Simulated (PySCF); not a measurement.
**NMR shielding calculation, with input and output: C3H11OPSi**

C3H11OPSi, SMILES CC(C)O[SiH2]P, computed with GIAO PBE0/pcSseg-1 NMR shielding, non-relativistic, gas phase (PySCF 2.14.0).

The geometry comes from this level: GFN2-xTB, NEB image 6 of 0 to 8. It belongs to a series of runs on one base structure; here: NEB image 6 of 0 to 8. Figures and captions count atoms from 1; the log counts them from 0 in places.

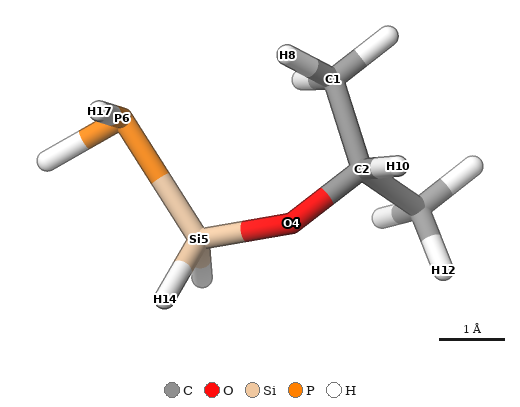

*The structure (stick view, seen at a tilt; atoms are numbered from 1 in the order of the input).*

Bond lengths as drawn: C–C 1.52 to 1.53 Å, C–H 1.09 to 1.10 Å, C–O 1.41 Å, H–P 1.38 Å, H–Si 1.46 to 1.47 Å, O–Si 1.61 Å and P–Si 2.25 Å.

### Input
```
{"job": {"kind": "nmr", "xc": "PBE0", "basis": "pcSseg-1", "pop": false}, "charge": 0, "multiplicity": 1}
C     -0.924300     0.010500     1.358900
C     -0.731100     0.984500     0.203700
C     -1.811400     0.805400    -0.860100
O      0.545300     0.871900    -0.373000
Si     1.523500    -0.348700    -0.762700
P      1.890500    -1.768200     0.943700
H     -1.843100     0.240100     1.891500
H     -0.087800     0.085700     2.052100
H     -0.972500    -1.012000     0.988700
H     -0.777400     2.012800     0.591100
H     -1.714100    -0.172600    -1.324600
H     -1.711100     1.566600    -1.629400
H     -2.795900     0.888500    -0.407200
H      2.691600     0.428500    -1.159700
H      1.023800    -1.195000    -1.855100
H      2.908200    -2.439000     0.296300
H      2.778900    -0.946900     1.615800
```

The first line tells a small driver script what to run in PySCF; the rest is the geometry in Å.

Machine: 1 CPU thread, shared host.

Run as:
```bash
OMP_NUM_THREADS=1 python <driver script> task.json out
```

### Log
```
coarse grid: 14416 points
cycle   1  E = -826.3623878790  dE =  4.818e-01  |g| = 6.993e-01  |ddm| = 3.485e+00
cycle   2  E = -826.2311226918  dE =  1.313e-01  |g| = 1.090e+00  |ddm| = 1.576e+00
cycle   3  E = -826.4539416494  dE = -2.228e-01  |g| = 1.245e-01  |ddm| = 1.133e+00
cycle   4  E = -826.4569912939  dE = -3.050e-03  |g| = 3.540e-02  |ddm| = 1.274e-01
cycle   5  E = -826.4572827029  dE = -2.914e-04  |g| = 4.604e-03  |ddm| = 3.192e-02
cycle   6  E = -826.4572872024  dE = -4.500e-06  |g| = 1.397e-03  |ddm| = 6.328e-03
final grid: 127776 points
cycle   7  E = -826.5038505067  dE = -3.431e-05  |g| = 1.117e-02  |ddm| = 3.050e-02
cycle   8  E = -826.5038302309  dE =  2.028e-05  |g| = 1.539e-02  |ddm| = 1.839e-02
cycle   9  E = -826.5038759139  dE = -4.568e-05  |g| = 1.616e-03  |ddm| = 1.080e-02
cycle  10  E = -826.5038764648  dE = -5.509e-07  |g| = 1.659e-04  |ddm| = 1.636e-03
cycle  11  E = -826.5038764702  dE = -5.326e-09  |g| = 6.519e-05  |ddm| = 2.234e-04
cycle  12  E = -826.5038764711  dE = -9.516e-10  |g| = 1.700e-05  |ddm| = 8.321e-05
```

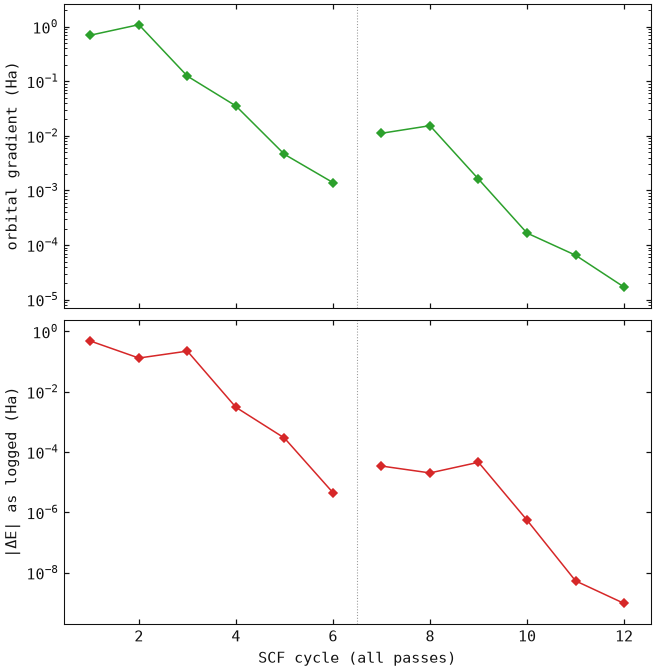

*Convergence of the self-consistent field: orbital gradient and size of the energy change against the SCF cycle. The dotted line marks the change from a coarse to the final integration grid.*

The first 6 cycles use a coarse grid, the final grid takes over at cycle 7, and the field converges after 12 cycles in all.

```
converged SCF energy = -826.5038764711

GIAO shielding tensors (ppm)
atom      isotropic    diamagn.    paramagn.     s11        s22        s33       span
  0 C      154.908     251.419     -96.511    141.909    149.202    173.612     31.703
  1 C      115.667     241.257    -125.590     86.871    102.505    157.625     70.755
  2 C      161.261     248.799     -87.539    144.697    152.870    186.215     41.517
  3 O      279.726     398.658    -118.932    209.736    313.077    316.366    106.630
  4 Si     376.942     880.770    -503.827    310.653    371.141    449.033    138.380
  5 P      597.143     968.499    -371.357    526.243    611.852    653.333    127.090
  6 H       30.399      30.365       0.034     26.286     28.313     36.597     10.311
  7 H       30.325      32.039      -1.714     25.971     30.274     34.730      8.759
  8 H       30.076      32.151      -2.075     26.728     30.216     33.284      6.555
  9 H       27.352      30.206      -2.854     23.949     26.065     32.044      8.095
 10 H       30.523      31.135      -0.612     27.172     30.174     34.223      7.051
 11 H       30.152      29.459       0.693     26.377     27.514     36.564     10.187
 12 H       30.770      29.489       1.280     26.399     28.675     37.235     10.835
 13 H       26.134      30.062      -3.928     21.510     25.216     31.676     10.166
 14 H       26.175      30.255      -4.080     22.012     25.452     31.061      9.049
 15 H       30.936      29.791       1.145     25.978     26.899     39.929     13.951
 16 H       30.260      30.733      -0.473     25.352     27.623     37.806     12.454
```

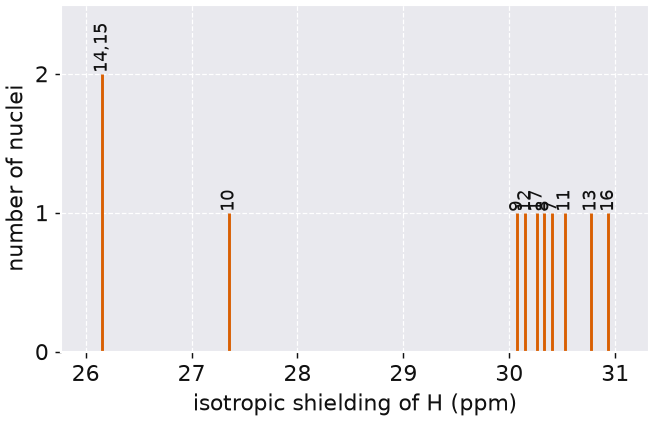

*Isotropic shieldings of the hydrogen nuclei in this fixed geometry, labelled by atom number; shielding grows to the right, so chemical shift grows to the left.*

The least shielded is H14 (26.1 ppm), the most shielded H16 (30.9 ppm).

### Key numbers

```json
{"quantity": "outcome", "value": "converged"}
{"quantity": "total energy", "value": "−826.503876 hartree"}
{"quantity": "HOMO", "value": "−7.26 eV"}
{"quantity": "LUMO", "value": "0.52 eV"}
{"quantity": "dipole moment", "value": "0.75 D"}
{"quantity": "isotropic shielding, C", "value": "115.7 to 161.3 ppm"}
{"quantity": "isotropic shielding, O", "value": "279.7 ppm"}
{"quantity": "isotropic shielding, Si", "value": "376.9 ppm"}
{"quantity": "isotropic shielding, P", "value": "597.1 ppm"}
{"quantity": "isotropic shielding, H", "value": "26.1 to 30.9 ppm"}
{"quantity": "wall time", "value": "55 s"}
{"quantity": "peak memory", "value": "0.83 GiB"}
```

Hardware used: one thread of Intel Xeon at 2.5 GHz. The machine was shared with other jobs.
